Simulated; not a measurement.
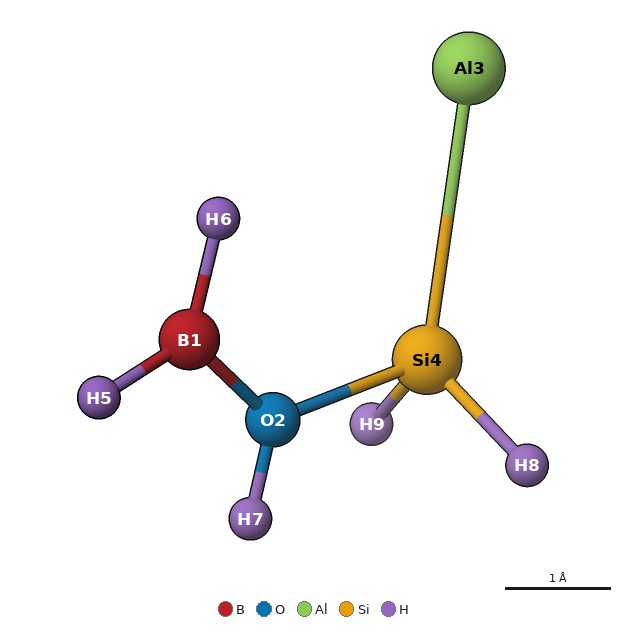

The atoms are numbered. State: charge +1, singlet. Computed geometry: PBE0-D4/def2-TZVP optimisation. No frequency run is at hand to confirm it as a minimum.

List the bonds and their lengths.

```tsv
bond	length (Å)
B1–O2	1.393
B1–H5	1.184
B1–H6	1.188
O2–Si4	1.919
O2–H7	0.970
Al3–Si4	2.822
Si4–H8	1.492
Si4–H9	1.492
```

Time and hardware: the PBE0-D4/def2-TZVP run behind this (9 atoms in its input) took 27 s of wall time on 2 threads of Intel Xeon 6975P-C. The host was shared, and the program was a development build.
